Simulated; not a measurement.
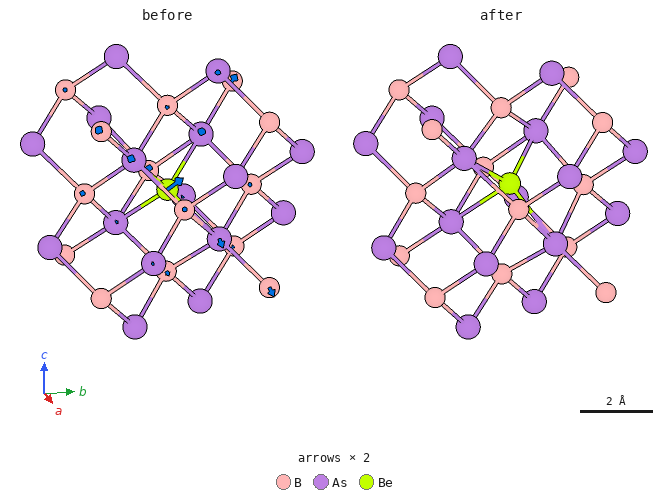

The structure of a defect cell of composition B$_{32}$As$_{32}$Be before (left) and after (right) a relaxation, at one scale. The blue arrows give the displacements, magnified 2 times.

The picture is a ball-and-stick view of the atoms within 5.0 Å of the atom that moves most (axes of the cell of the calculation (origin shifted)), seen slightly off an axis.

The atoms of the start lie slightly off their symmetric places, so part of the fall in energy undoes that.

Level of theory: DFT, PBEsol, PAW, plane waves. Settings: plane-wave cutoff 420 eV; k-point mesh 1 × 1 × 1; mesh shifted by (0.25, 0.25, 0.25); collinear spin; atoms relaxed in a fixed cell; force threshold 0.03 eV/Å; at most 80 steps.

**What changed between the two?**

Over 10 geometry steps the energy falls by 1.354 eV per cell of the calculation. The largest force component goes from 1.7 to 0.013 eV/Å. The atom that moves furthest is the Be atom (0.35 Å along [1 1 1]). Largest moves by element: Be 0.35 Å, B 0.17 Å, As 0.16 Å. The cell stays as it was. Near-neighbour distances that change, for instance: As–Be 2.061 → 2.368 Å, As–B 2.029 → 2.123 Å, As–B 2.012 → 2.098 Å, As–Be 2.072 → 2.149 Å. Among the angles between lasting bonds that change: As–Be–As 111.0° → 99.8°, As–Be–As 110.4° → 99.7°, B–As–Be 71.2° → 60.6°. The program noted that the starting moments weren't kept. Cost: 10 s on 1 × NVIDIA GB200 with 8 threads of Arm Neoverse-V2, peak memory 1.9 GiB.
